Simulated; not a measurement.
## Grüneisen parameters and expansion of BiN (hypothetical, Fm-3m)

Which modes of BiN (hypothetical) drive its thermal expansion? The crystal structure is hypothetical: it was made by swapping elements on a known structure type.

Program: an electronic-structure code. Level of theory: DFT PBE, scalar-relativistic, plane waves, PAW. Results are calculated unless marked as measured.

**1. The structure**

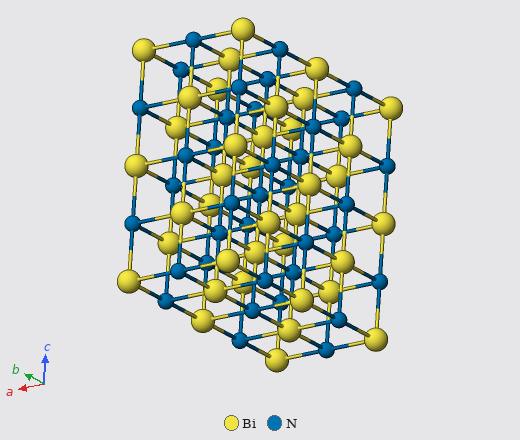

The cell as given, from a free direction (bismuth yellow, nitrogen blue). 1×2×2 cells are drawn. This picture shows the conventional cell, with its axes. Some periodic images of atoms are drawn too.

**2. A first coarse run**

A cheap single point shows whether the cell is a metal or an insulator and how far it is from rest; that sets the k-mesh and the occupations of what follows.

The input, input.yaml:

```yaml
crystal:
  lattice:
    - [0.0, 2.02566, 2.02566]
    - [2.02566, 0.0, 2.02566]
    - [2.02566, 2.02566, 0.0]
  atoms:
    - { symbol: Bi, position: [0.0, 0.0, 0.0] }
    - { symbol: "N", position: [0.5, 0.5, 0.5] }
kpoints:
  mp_grid: { grid: [8, 8, 8] }
hamiltonian:
  xc: pbe
scf:
  occupations: { method: gaussian, width: 0.1 }
output:
  forces: true
  stress: true
  eigenvalues: true
```

Started as:

```sh
> dft run input.yaml --threads 4 --pin off --max-ram 8192MiB --backend cpu --events-out ev --progress --plain --runs-dir out
```

Numbers of over 12 decimals in the logs are rounded to 6 here.

The log of the run:

```text
Engine: dft, aarch64-unknown-linux-gnu
Pseudopotentials: kind: paw
Pseudopotential: Bi, paw, valence charge 15, recommended cutoff 420 eV (normal), Bi.paw
Pseudopotential: N, paw, valence charge 5, recommended cutoff 420 eV (normal), N.paw
Functional definition: PBE
  parameter kappa = 0.804
  parameter beta = 0.066725
  exchange = pbe_x(kappa = kappa, mu = beta*pi^2/3)
  correlation = pbe_c(beta = beta)
Crystal: 2 atoms, lattice volume = 16.624 Å³
Basis set: ecut = 420 eV, 331 PW (Γ), exchange–correlation on 40×40×40 points (8 copies of the dense FFT grid, shifted against one another)
Bands: 14, of which v1, the nominal top of the filled ones, is band 10 counted from 1 (9 counted from 0)
Symmetry: 48 space group operations
Space group: Fm-3m (ITA 225), of the structure as read, at distance tolerance 2.6e-5 Å
k-points: 29 of 512
Non-local potential: Bi, projectors of the file, l = 0: 2, l = 1: 2, l = 2: 2, l = 3: 2
Non-local potential: N, projectors of the file, l = 0: 2, l = 1: 2, l = 2: 1
PAW form: soft (Blöchl's): semilocal exchange-correlation on the pseudo side does not see the compensation charge
PAW one-centre angular grid: Bi, 590 points (default); XC on 64 Gauss nodes
PAW one-centre angular grid: N, 110 points (default); XC on 64 Gauss nodes
Initial density: superposition of atomic densities (neutral atoms: chi_scale 0, normalization atom), corrected by the library's trained network
Initial wavefunctions: pseudopotential atomic-orbital guess
Functional: x = pbe(κ = 0.804, μ = 0.219515), c = pbe(β = 0.066725)
SCF iter   1: F=—  HF=-12766.940226 eV  |F-HF|=—  |Δ(HF+E_count)|=         —  Δρ=1.93e-2  dr2=3.17e-2  ethr=1.77e-3  ⟨swp⟩=5.8  Hψ=2356  notcnv=0
preconditioner: auto → none  [metal: Δε(μ)=0.016 eV  Ē_g=24.659 eV  σ=0.100 eV  W_gap=0.09  n_scr=8 (ndim 8)  ℏωp=40.7 eV  f_vac=0.000  D(μ)=1.06/eV (n_scr^D=14)  sad-step TF]
SCF iter   2: F=—  HF=-12766.937719 eV  |F-HF|=—  |Δ(HF+E_count)|=   2.51e-3  Δρ=1.19e-2  dr2=1.36e-2  ethr=1.58e-4  ⟨swp⟩=1.4  Hψ=652  notcnv=0
SCF iter   3: F=—  HF=-12766.935292 eV  |F-HF|=—  |Δ(HF+E_count)|=   2.43e-3  Δρ=9.05e-4  dr2=8.47e-5  ethr=6.82e-5  ⟨swp⟩=2.1  Hψ=530  notcnv=0
SCF iter   4: F=—  HF=-12766.935314 eV  |F-HF|=—  |Δ(HF+E_count)|=   2.15e-5  Δρ=2.91e-4  dr2=7.32e-6  ethr=4.23e-7  ⟨swp⟩=2.2  Hψ=710  notcnv=0
iter 5 did not close the SCF: its close was put off for the readings that it lacked (scf_convergence_deferred on its scf_iter line)
SCF iter   5: F=-12766.935314 eV  HF=-12766.935314 eV  |F-HF|=9.67e-9  |Δ(HF+E_count)|=   2.78e-7  Δρ=2.67e-5  dr2=5.07e-8  ethr=3.66e-8  ⟨swp⟩=2.0  Hψ=676  notcnv=0
SCF iter   6: F=-12766.935314 eV  HF=-12766.935314 eV  |F-HF|=5.68e-10  |Δ(HF+E_count)|=   5.16e-9  Δρ=4.19e-6  dr2=9.21e-10  ethr=2.53e-10  ⟨swp⟩=5.2  Hψ=2314  notcnv=0
SCF 1 converged in 6 iterations: F = -12766.935314 eV  dr2 = 9.21e-10
  greatest PAW one-centre occupation: 0.996 electrons in one spin orbital (limit 2), on the Bi atom at site 0 (counted from 0), in its partial waves of l = 2
SCF converged after 6 iterations
Free energy (F): -12766.935314 eV
Harris-Foulkes:  -12766.935314 eV  (|F-HF|=5.68e-10)
Internal energy: -12766.930128 eV  (E = F + TS)
E sigma→0 (E₀):  -12766.932721 eV
Entropy (-TS):   -0.005186 eV (-2.593 meV/atom)
Fermi energy:    32.409097 eV
--- Per-component energies (eV) ---
  E_band       = 276.278514
  E_kinetic    = 481.810115
  E_local      = -766.707532  (includes V_loc(G=0)·N_el)
  E_nonlocal   = 622.701988
  E_hartree    = 244.313258
  E_xc         = -227.718185
  E_vxc        = -242.424193  (∫ρ·V_xc dr)
  E_paw        = -10793.833540  (= ΣΔE_a)
  E_vpaw       = -307.728169  (= ΣTr[D̂ρ^β])
  E_aug_tail   = -0.000232  (compensation charges beyond the density's cutoff)
  E_ewald      = -2327.496000
  E_smearing   = -0.005186  (= −TS)
  E_closure    = 0.000000  (closes the sum)
  Σ components = -12766.935314   (vs F -12766.935314, Δ=0.00e0)
--- Forces (eV/Å), atoms counted from 1 ---
  atom   1  Bi    -0.00000000     0.00000000    -0.00000000
  atom   2  N      0.00000000    -0.00000000    -0.00000000
  max |Σ_I F_I| component: 1.06e-29 eV/Å
--- Stress (GPa, compression-positive) ---
      410.255243       0.000000       0.000000
       -0.000000     410.255243       0.000000
        0.000000       0.000000     410.255243
  P = ⅓ Tr σ = 410.2552 GPa (4102.552 kbar)
--- Band table (eV; the first three rows and the last of 29) ---
  k-point 0: bands = [... 6 lower, 24.7090, 24.7090, 24.7090, 28.3758, 36.9774, 43.5170, 43.5170, 43.5170]
  k-point 1: bands = [... 6 lower, 22.8630, 25.0667, 25.0667, 29.9882, 36.4274, 41.2680, 41.7637, 41.7637]
  k-point 2: bands = [... 6 lower, 19.8440, 25.9783, 25.9783, 31.2696, 35.1422, 38.6275, 38.6275, 41.1267]
  k-point 28: bands = [... 6 lower, 18.5047, 19.3103, 19.3103, 31.8284, 36.3020, 36.3020, 37.4206, 45.2990]
```

Wall time 0.76 s (4 threads of Arm Neoverse V2, shared host); peak memory 0.26 GiB; 1.2 s of CPU time.

This step gave:

```
pressure          : 410.3 GPa
volume per atom   : 8.312 Å³
gap on the k-mesh : 0.03236 eV
```

The start is under 410 GPa at this level and looks like a metal on this mesh.

**3. A loose first relaxation**

The start is far from rest, so a relaxation with loose thresholds first brings it near the minimum.

Changes to input.yaml since step 2:

```diff
@@ -18 +18,6 @@
   eigenvalues: true
+relax:
+  adjacent_minimum: "off"
+  f_tol: 0.05
+  max_steps: 80
+  cell: { stress_tol: 0.5 }
```

The log of the run:

```text
[...]
Crystal: 2 atoms, lattice volume = 16.624 Å³
Basis set: ecut = 420 eV, 331 PW (Γ), exchange–correlation on 40×40×40 points (8 copies of the dense FFT grid, shifted against one another)
Bands: 14, of which v1, the nominal top of the filled ones, is band 10 counted from 1 (9 counted from 0)
Symmetry: 48 space group operations
[...]
k-points: 29 of 512
[...]
SCF iter   1: F=—  HF=-12766.940226 eV  |F-HF|=—  |Δ(HF+E_count)|=         —  Δρ=1.93e-2  dr2=3.17e-2  ethr=1.77e-3  ⟨swp⟩=5.8  Hψ=2356  notcnv=0
[...]
SCF iter   6: F=-12766.935314 eV  HF=-12766.935314 eV  |F-HF|=5.68e-10  |Δ(HF+E_count)|=   5.16e-9  Δρ=4.19e-6  dr2=9.21e-10  ethr=2.53e-10  ⟨swp⟩=5.2  Hψ=2314  notcnv=0
SCF 1 converged in 6 iterations: F = -12766.935314 eV  dr2 = 9.21e-10
[...]
relax step   1: F+E_penalty+E_count = -12766.93531390 eV  Δ(F+E_penalty+E_count) = +0.000e0 eV  max|allowed force component| = 7.494e-30 eV/Å  Δτ_max = 0.0000 Å  P = +410.255 GPa  Ω = 16.624 Å³  (6 SCF iters, dr2 threshold 1.00e-7 eV, accepted)
Crystal: 2 atoms, lattice volume = 19.175 Å³
Basis set: ecut = 420 eV, 339 PW (Γ), exchange–correlation on 40×40×40 points (8 copies of the dense FFT grid, shifted against one another)
[...]
iter 1 solved again at ethr=2.16e-3 eV; its pass at ethr=3.10e-3 eV (dr2=4.31e-1 eV) is discarded
[...]
SCF iter   6: F=-12772.040593 eV  HF=-12772.040593 eV  |F-HF|=5.11e-9  |Δ(HF+E_count)|=   7.86e-8  Δρ=1.07e-5  dr2=6.79e-9  ethr=8.34e-10  ⟨swp⟩=4.9  Hψ=2129  notcnv=0
SCF 2 converged in 6 iterations: F = -12772.040593 eV  dr2 = 6.79e-9
[...]
relax step   2: F+E_penalty+E_count = -12772.04059323 eV  Δ(F+E_penalty+E_count) = -5.105e0 eV  max|allowed force component| = 4.733e-30 eV/Å  Δτ_max = 0.0000 Å  P = +245.248 GPa  Ω = 19.175 Å³  energy of the carried Pulay correction = -9.691e-3 eV  (6 SCF iters, dr2 threshold 2.00e-7 eV, accepted)
Crystal: 2 atoms, lattice volume = 21.976 Å³
Basis set: ecut = 420 eV, 411 PW (Γ), exchange–correlation on 40×40×40 points (8 copies of the dense FFT grid, shifted against one another)
[...]
SCF iter   6: F=-12775.297568 eV  HF=-12775.297568 eV  |F-HF|=6.08e-9  |Δ(HF+E_count)|=   2.30e-7  Δρ=8.40e-6  dr2=5.65e-9  ethr=1.00e-9  ⟨swp⟩=6.6  Hψ=2086  notcnv=0
SCF 3 converged in 6 iterations: F = -12775.297568 eV  dr2 = 5.65e-9
[...]
relax step   3: F+E_penalty+E_count = -12775.29756849 eV  Δ(F+E_penalty+E_count) = -3.257e0 eV  max|allowed force component| = 2.104e-29 eV/Å  Δτ_max = 0.0000 Å  P = +137.898 GPa  Ω = 21.976 Å³  energy of the carried Pulay correction = -1.886e-2 eV  (6 SCF iters, dr2 threshold 2.00e-7 eV, accepted)
[... from here on, the SCF cycles and remarks between the steps are left out ...]
relax step   4: F+E_penalty+E_count = -12777.22981223 eV  Δ(F+E_penalty+E_count) = -1.932e0 eV  max|allowed force component| = 3.911e-30 eV/Å  Δτ_max = 0.0000 Å  P = +66.021 GPa  Ω = 25.118 Å³  energy of the carried Pulay correction = -2.772e-2 eV  (6 SCF iters, dr2 threshold 2.00e-7 eV, accepted)
relax step   5: F+E_penalty+E_count = -12778.07073317 eV  Δ(F+E_penalty+E_count) = -8.409e-1 eV  max|allowed force component| = 5.489e-30 eV/Å  Δτ_max = 0.0000 Å  P = +16.747 GPa  Ω = 28.547 Å³  energy of the carried Pulay correction = -3.603e-2 eV  (6 SCF iters, dr2 threshold 2.00e-7 eV, accepted)
relax step   6: F+E_penalty+E_count = -12778.14321663 eV  Δ(F+E_penalty+E_count) = -7.248e-2 eV  max|allowed force component| = 6.968e-30 eV/Å  Δτ_max = 0.0000 Å  P = -2.093 GPa  Ω = 30.263 Å³  energy of the carried Pulay correction = -3.975e-2 eV  (6 SCF iters, dr2 threshold 2.00e-7 eV, accepted)
relax step   7: F+E_penalty+E_count = -12778.14496059 eV  Δ(F+E_penalty+E_count) = -1.744e-3 eV  max|allowed force component| = 4.470e-30 eV/Å  Δτ_max = 0.0000 Å  P = -0.013 GPa  Ω = 30.062 Å³  energy of the carried Pulay correction = -3.933e-2 eV  (6 SCF iters, dr2 threshold 2.00e-7 eV, accepted)
relax step   8: F+E_penalty+E_count = -12778.74685753 eV  Δ(F+E_penalty+E_count) = -6.019e-1 eV  max|allowed force component| = 5.193e-30 eV/Å  Δτ_max = 0.0000 Å  P = +20.667 GPa  Ω = 30.062 Å³  stress off target by 2.07e1 GPa  SCF on the basis re-selected at this cell (its energy is not comparable with the rows above)  (6 SCF iters)
relax step   9: F+E_penalty+E_count = -12778.92307288 eV  Δ(F+E_penalty+E_count) = -1.762e-1 eV  max|allowed force component| = 1.762e-29 eV/Å  Δτ_max = 0.0000 Å  P = +8.641 GPa  Ω = 32.088 Å³  energy of the carried Pulay correction = -5.014e-3 eV  (6 SCF iters, dr2 threshold 2.00e-7 eV, accepted)
relax step  10: F+E_penalty+E_count = -12778.96668133 eV  Δ(F+E_penalty+E_count) = -4.361e-2 eV  max|allowed force component| = 3.458e-29 eV/Å  Δτ_max = 0.0000 Å  P = +1.401 GPa  Ω = 33.719 Å³  energy of the carried Pulay correction = -1.095e-2 eV  (6 SCF iters, dr2 threshold 2.00e-7 eV, accepted)
relax step  11: F+E_penalty+E_count = -12778.96680130 eV  Δ(F+E_penalty+E_count) = -1.200e-4 eV  max|allowed force component| = 5.029e-30 eV/Å  Δτ_max = 0.0000 Å  P = +0.095 GPa  Ω = 34.054 Å³  energy of the carried Pulay correction = -1.240e-2 eV  (6 SCF iters, dr2 threshold 2.00e-7 eV, accepted)
Basis set: ecut = 420 eV, 645 PW (Γ), exchange–correlation on 50×50×50 points (8 copies of the dense FFT grid, shifted against one another)
[...]
SCF iter   6: F=-12778.979618 eV  HF=-12778.979618 eV  |F-HF|=7.28e-12  |Δ(HF+E_count)|=   1.06e-9  Δρ=2.39e-7  dr2=1.39e-11  ethr=1.46e-12  ⟨swp⟩=2.2  Hψ=1375  notcnv=0
SCF 12 converged in 6 iterations: F = -12778.979618 eV  dr2 = 1.39e-11
relax step  12: F+E_penalty+E_count = -12778.97961822 eV  Δ(F+E_penalty+E_count) = -1.282e-2 eV  max|allowed force component| = 3.648e-30 eV/Å  Δτ_max = 0.0000 Å  P = +0.173 GPa  Ω = 34.054 Å³  stress off target by 1.73e-1 GPa  SCF on the basis re-selected at this cell (its energy is not comparable with the rows above)  (6 SCF iters)
[...]
SCF converged after 6 iterations
Free energy (F): -12778.979618 eV
[...]
Internal energy: -12778.979611 eV  (E = F + TS)
E sigma→0 (E₀):  -12778.979614 eV
Entropy (-TS):   -0.000008 eV (-0.004 meV/atom)
Fermi energy:    12.883619 eV
[...]
--- Stress (GPa, compression-positive) ---
        0.173325      -0.000000      -0.000000
       -0.000000       0.173325      -0.000000
       -0.000000      -0.000000       0.173325
  P = ⅓ Tr σ = 0.1733 GPa (1.733 kbar)
--- Band table (eV; the first three rows and the last of 29) ---
  k-point 0: bands = [... 6 lower, 5.5333, 10.7154, 10.7154, 10.7154, 19.0579, 19.0579, 19.0579, 21.8745]
  k-point 1: bands = [... 6 lower, 5.0153, 10.7756, 10.7756, 11.0145, 17.4084, 18.3088, 18.3088, 20.9390]
  k-point 2: bands = [... 6 lower, 3.7736, 10.9478, 10.9478, 11.5639, 15.2403, 16.9456, 16.9456, 20.8419]
  k-point 28: bands = [... 6 lower, 2.7447, 7.3632, 7.3632, 12.2215, 15.1046, 17.2802, 17.2802, 23.1970]
--- Relaxed structure (10 steps of the walk, 10 accepted, 2 SCFs on fresh bases) ---
  F+E_penalty+E_count = -12778.97961822 eV   max|allowed force component| = 3.648e-30 eV/Å   (the final SCF, on the basis selected at the relaxed cell)
  cell:  # Å, volume = 34.0544 Å³
    - [0, 2.572653, 2.572653]
    - [2.572653, 0, 2.572653]
    - [2.572653, 2.572653, 0]
  atoms:
    - { symbol: Bi, position: [0, 0, 0] }
    - { symbol: N, position: [0.5, 0.5, 0.5] }
```

Run time: 3 s. Hardware: 4 threads; peak memory 0.29 GiB; 9.1 s of CPU time.

The steps of the relaxation:

```tsv
step	energy less that of the first step (eV)	largest force component (eV/Å)	pressure (GPa)	volume (Å³)
1	0.0000	0.0000	410.26	16.62
2	-5.1053	0.0000	245.25	19.18
3	-8.3623	0.0000	137.90	21.98
4	-10.2945	0.0000	66.02	25.12
5	-11.1354	0.0000	16.75	28.55
6	-11.2079	0.0000	-2.09	30.26
7	-11.2096	0.0000	-0.01	30.06
8*	-11.8115	0.0000	20.67	30.06
9	-11.9878	0.0000	8.64	32.09
10	-12.0314	0.0000	1.40	33.72
11	-12.0315	0.0000	0.10	34.05
12*	-12.0443	0.0000	0.17	34.05
```

Relaxation steps marked * repeat the geometry before them on a plane-wave basis chosen anew for their cell, so energy and pressure can jump there.

Forces are held to the 48 operations that the run works with; a distortion that breaks them can't arise in this run.

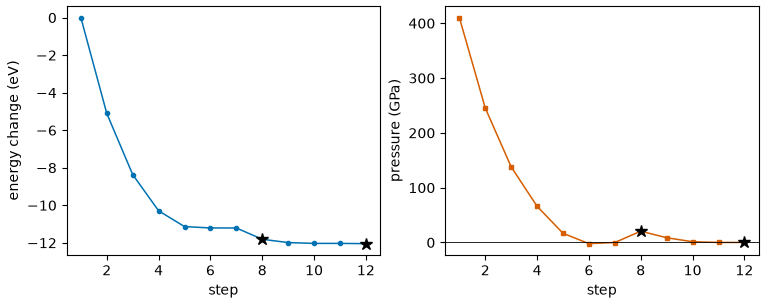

Energy and pressure along the relaxation. Stars mark steps on a basis chosen anew.

```tsv
cell as run	before	after	change
a (Å)	2.865	3.638	+27.0 %
b (Å)	2.865	3.638	+27.0 %
c (Å)	2.865	3.638	+27.0 %
volume (Å³/atom)	8.31	17.03	+104.9 %
```

The relaxed structure:

```xyz
2
Lattice="0.0000 2.5727 2.5727 2.5727 0.0000 2.5727 2.5727 2.5727 0.0000" Properties=species:S:1:pos:R:3 pbc="T T T"
Bi    0.0000    0.0000    0.0000
N     2.5727    2.5727    2.5727
```

This step gave:

| Property | Result |
| --- | --- |
| pressure | 0.1733 GPa |
| volume per atom | 17.03 Å³ |
| gap on the k-mesh | 0.5116 eV |

The relaxation ends with a pressure of 0.17 GPa.

(Part 1 of 3 ends here.)

[Logs are printed without paths, hosts, clocks, repeated set-up lines and the standing remarks that a program may print on its own settings, such as how far it seeks lower states.]

[Hosts, paths, dates, database ids (printed as entryN), source tags and the programs' standing remarks are cut or masked in the printed files.]

[A step with changed settings may run another functional than the one named; its input shows which.]

[Of the runs on displaced cells, only some may be shown.]
